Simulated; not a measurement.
Si$_{2}$H$_{3}$OF: several calculations on one system

### Relaxation

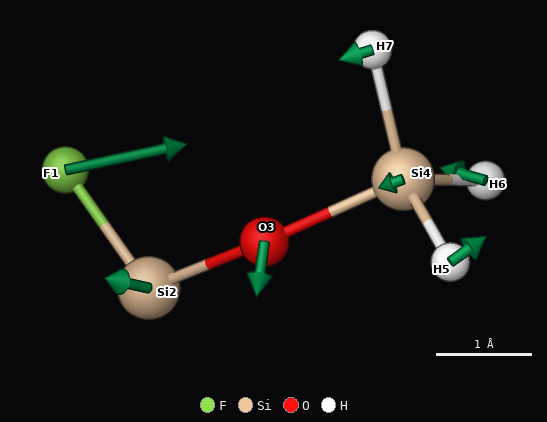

This is a relaxation of Si$_{2}$H$_{3}$OF. The starting structure is drawn; green arrows show the displacements, 2 times their true length. The two geometries are superimposed by the best rigid fit.

Style: ball-and-stick. Shown at a tilt.

All numbers below come from an electronic-structure code, RKS PBE0-D4/def2-TZVP.

Input file:
```yaml
crystal:
  periodic: [false, false, false]
  atoms:
    - {symbol: F, position_ang: [0.720200, -2.488100, 1.488690]}
    - {symbol: Si, position_ang: [-0.565700, -1.977270, 0.603420]}
    - {symbol: O, position_ang: [-0.273640, -0.620270, -0.219400]}
    - {symbol: Si, position_ang: [-0.019470, 0.984450, -0.420900]}
    - {symbol: H, position_ang: [-0.757320, 1.264010, -1.647210]}
    - {symbol: H, position_ang: [-0.536500, 1.743630, 0.716830]}
    - {symbol: H, position_ang: [1.432440, 1.093550, -0.521430]}
basis:
  gaussian: {orbitals: def2-TZVP}
hamiltonian: {xc: pbe0, dispersion: d4}
relax: {f_tol: 0.005, max_steps: 200}
```

> Describe the change and its energy.

The energy falls by 25.6 kJ/mol in 28 accepted moves (30 points after the start). The largest force component goes from 1.1 to 0.0018 eV/Å. The line search rejected the trial steps at points 10, 14 of the run, counted from 0. The largest move after the best rigid fit is that of F1, 0.67 Å. Largest moves by element: F 0.67 Å, Si 0.32 Å, O 0.30 Å, H 0.28 Å. Among the contacts that change: F1–Si2 1.643 → 1.617 Å, Si4–H5 1.458 → 1.482 Å, O3–Si4 1.637 → 1.657 Å, Si2–O3 1.614 → 1.630 Å. Among the angles between lasting bonds that change: F1–Si2–O3 113.2° → 101.9°, Si2–O3–Si4 156.2° → 146.4°, O3–Si4–H7 103.7° → 109.7°. Among other motions, groups turn about Si2–O3 by about 70°, O3–Si4 by about 40°. The run took of the order of 3 core-minutes on a shared host.

### A change

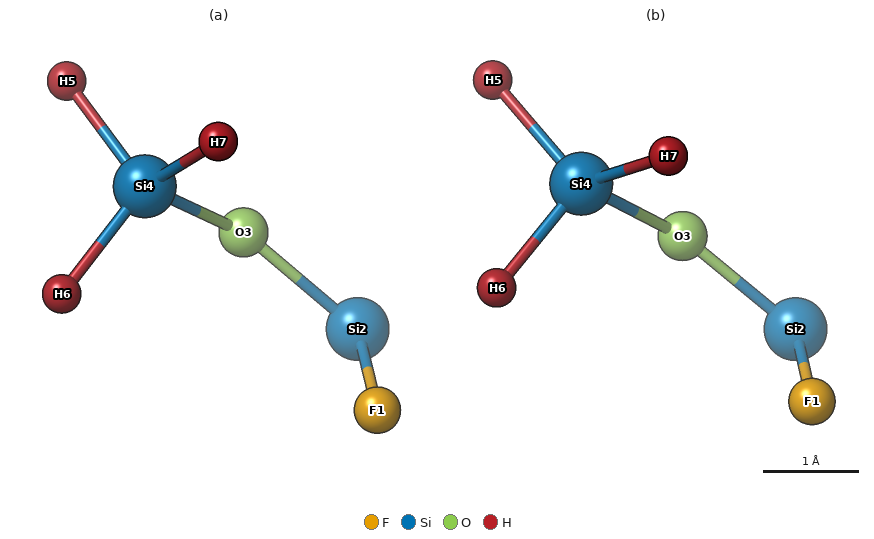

Left: Si₂H₃OF. Right: the same structure after one change, at the same scale. Style: ball-and-stick. Shown from a free direction.

Level of theory: RKS PBE-D4/def2-TZVPP.

Q: Which change leads from the left to the right?

A: All atoms are moved at random (σ = 0.06 Å) from the PBE0-D4/def2-TZVP minimum.

Q: And its effect?

A: It costs 0.474 eV. The largest force is 4.9 eV/Å, on F1. The forces point partly back along the displacements (cosine −0.44). At other levels of theory the same distortion costs 0.419 eV (RKS r2SCAN-D4/def2-TZVPP), 0.408 eV (RKS PBE0-D4/def2-TZVPP), 0.455 eV (RKS wB97M-V/def2-TZVPP), 0.436 eV (RHF-CCSD(T), frozen core/def2-TZVPP). Near-neighbour distances before and after: F1–Si2 1.617 → 1.513 Å, Si4–H7 1.483 → 1.551 Å, Si4–H5 1.482 → 1.542 Å, Si2–O3 1.630 → 1.586 Å. Bond angles that change, for instance: H5–Si4–H7 109.9° → 120.7°, O3–Si4–H7 109.7° → 103.2°.

### A change

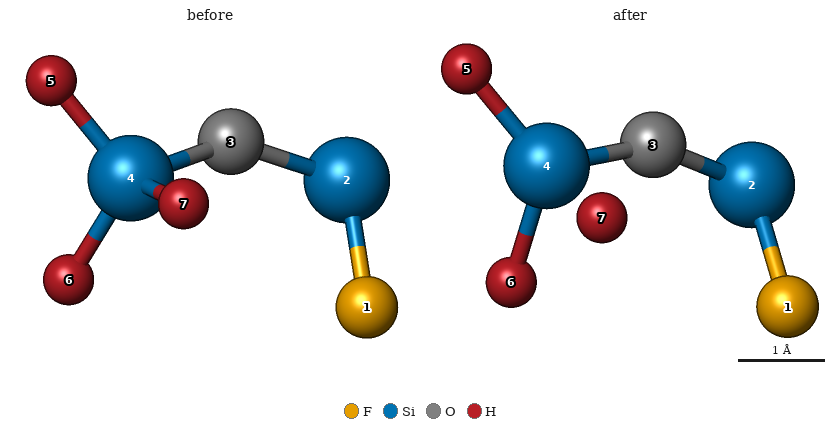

Left: Si2H3OF. Right: the same structure after one change, at the same scale. Style: ball-and-stick. Shown at a tilt.

Computed with RKS r2SCAN-D4/def2-TZVPP.

### What was changed?

All atoms are moved at random (σ = 0.12 Å) from the PBE0-D4/def2-TZVP minimum.

### How do the computed properties respond?

Energy change: +20.7 kcal/mol. The largest force is 4.4 eV/Å, on Si4. The forces point partly back along the displacements (cosine −0.55). At other levels of theory the same distortion costs 19.1 kcal/mol (RKS PBE-D4/def2-TZVPP), 20.5 kcal/mol (RKS PBE0-D4/def2-TZVPP), 21.7 kcal/mol (RKS wB97M-V/def2-TZVPP), 22.0 kcal/mol (RHF-CCSD(T), frozen core/def2-TZVPP). Among the bonded contacts that change: Si4–H7 1.483 → 1.725 Å, F1–Si2 1.617 → 1.693 Å, O3–Si4 1.657 → 1.606 Å, Si2–O3 1.630 → 1.581 Å. Among the angles between lasting bonds that change: H5–Si4–H6 109.9° → 123.9°, O3–Si4–H6 109.7° → 97.8°.

### Distortion

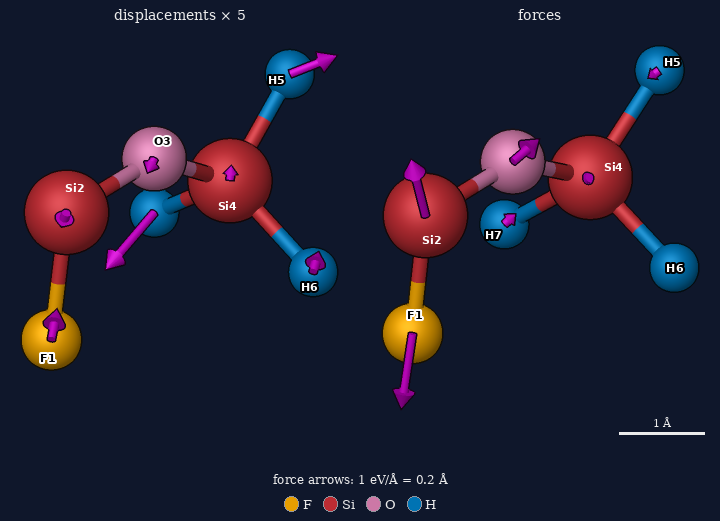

Left: Si₂H₃OF, with purple arrows for the displacements applied to it. Right: the displaced structure with the computed forces. The picture is a ball-and-stick view, seen from a free direction.

Computed with RKS PBE-D4/def2-TZVPP.

> Where do the forces point?

All atoms are moved at random (σ = 0.06 Å) from the PBE0-D4/def2-TZVP minimum. Energy change: +10.9 kcal/mol. The largest force is 4.9 eV/Å, on F1. The forces point partly back along the displacements (cosine −0.44). At other levels of theory the same distortion costs 9.67 kcal/mol (RKS r2SCAN-D4/def2-TZVPP), 9.42 kcal/mol (RKS PBE0-D4/def2-TZVPP), 10.5 kcal/mol (RKS wB97M-V/def2-TZVPP), 10.0 kcal/mol (RHF-CCSD(T), frozen core/def2-TZVPP). Near-neighbour distances before and after: F1–Si2 1.617 → 1.513 Å, Si4–H7 1.483 → 1.551 Å, Si4–H5 1.482 → 1.542 Å, Si2–O3 1.630 → 1.586 Å. Bond angles that change, for instance: H5–Si4–H7 109.9° → 120.7°, O3–Si4–H7 109.7° → 103.2°.

### Distortion

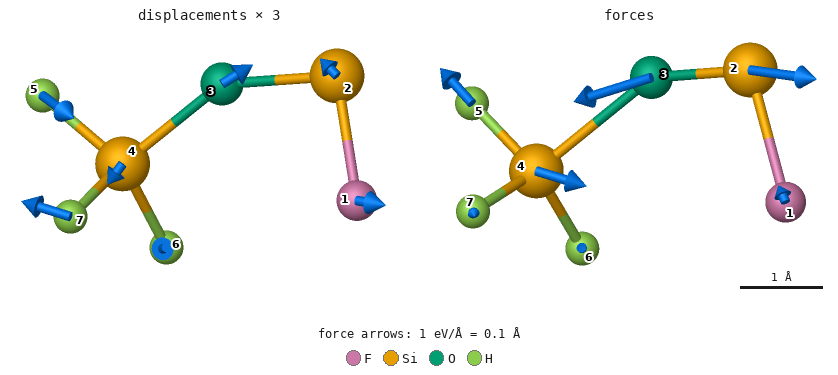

Left: Si$_{2}$H$_{3}$OF, with blue arrows for the displacements applied to it. Right: the displaced structure with the computed forces. Style: ball-and-stick. Shown at a tilt.

All numbers below come from RKS PBE0-D4/def2-TZVPP.

> Where do the forces point?

All atoms are moved at random (σ = 0.12 Å) from the PBE0-D4/def2-TZVP minimum. The energy rises by 2.157 eV. The largest force is 11 eV/Å, on O3. The forces point partly back along the displacements (cosine −0.56). At other levels of theory the same distortion costs 2.074 eV (RKS PBE-D4/def2-TZVPP), 2.140 eV (RKS r2SCAN-D4/def2-TZVPP), 2.124 eV (RKS wB97M-V/def2-TZVPP), 2.198 eV (RHF-CCSD(T), frozen core/def2-TZVPP). Some distances before and after: O3–Si4 1.657 → 1.900 Å, Si4–H5 1.482 → 1.261 Å, Si2–O3 1.630 → 1.449 Å, F1–Si2 1.617 → 1.772 Å. Bond angles that change, for instance: H6–Si4–H7 109.9° → 120.3°, H5–Si4–H7 109.9° → 101.5°.
